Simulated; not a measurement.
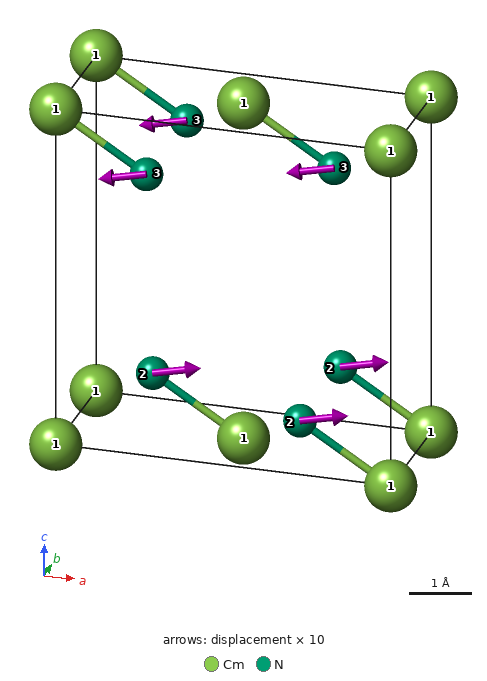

This is a relaxation of a crystal of CmN2 (built on the AuTe2 type) (coarse preliminary run). The starting structure is drawn; purple arrows show the displacements (the part carried along by the change of the cell is left out), magnified 10 times.

The picture is a ball-and-stick view of the conventional cell (2 times the calculation's cell), seen slightly off an axis. Lengths and directions refer to the drawn axes.

Case: volume 19.238 Å^3/atom.

All numbers below come from DFT PBEsol, scalar-relativistic, plane waves, PAW.

Input file:
```yaml
crystal:
  lattice:
    - [2.7660126773, -1.8702986495, -0.1218578735]
    - [2.7660126773, 1.8702986495, -0.1218578735]
    - [-0.217264718, 0.0, 5.5876018463]
  atoms:
    - { symbol: Cm, position: [0.0, 0.0, 0.0], spin: 4.06 }
    - { symbol: "N", position: [0.7292335302, 0.7292335302, 0.1607191034] }
    - { symbol: "N", position: [0.2707664698, 0.2707664698, 0.8392808966] }
basis:
  ecutwfc: 420
  ecutrho_ratio: 4
kpoints:
  mp_grid: { grid: [6, 6, 4] }
hamiltonian:
  xc: pbesol
scf:
  occupations: { method: gaussian, width: 0.05 }
output:
  forces: true
  stress: true
  eigenvalues: true
  populations: true
magnetization:
  spin_polarized: true
relax:
  f_tol: 0.01
  max_steps: 40
  cell: { stress_tol: 0.1, fix: [volume] }
```

Atoms of which element are displaced furthest, and by how much?

Nitrogen: up to 0.081 Å, against 0.000 Å for curium.

Describe the change and its energy.

The energy falls by 5.0 meV per atom in 7 accepted moves (9 points after the start). Largest force component: 0.29 eV/Å at the start, 0.0058 eV/Å at the end. The pressure goes from 2.32 to −0.47 GPa. The SCF was repeated twice at an unchanged geometry on a basis and grid sized afresh for the cell, which shifted the energy by 0.3 meV per atom at most. The largest moves relative to the cell, 0.081 Å, are those of N2 and N3. N3 goes along [−3 0 −1]. Cm stays in place. The drawn cell changes at constant volume: a 5.537 → 5.584 Å (+0.8 %), b 3.741 → 3.777 Å (+1.0 %), c 5.592 → 5.555 Å (−0.7 %), β 94.7° → 99.9°. Among the contacts that change: Cm1–Cm1 3.341 → 3.371 Å, Cm1–N2 2.393 → 2.414 Å, Cm1–N2 (another image) 1.811 → 1.826 Å. The space group stays C2/m (No. 12). The run may lie on a higher electronic state than the lowest, so the end point isn't shown to be the ground-state structure. The run took roughly 2.2 core-minutes on a shared host.
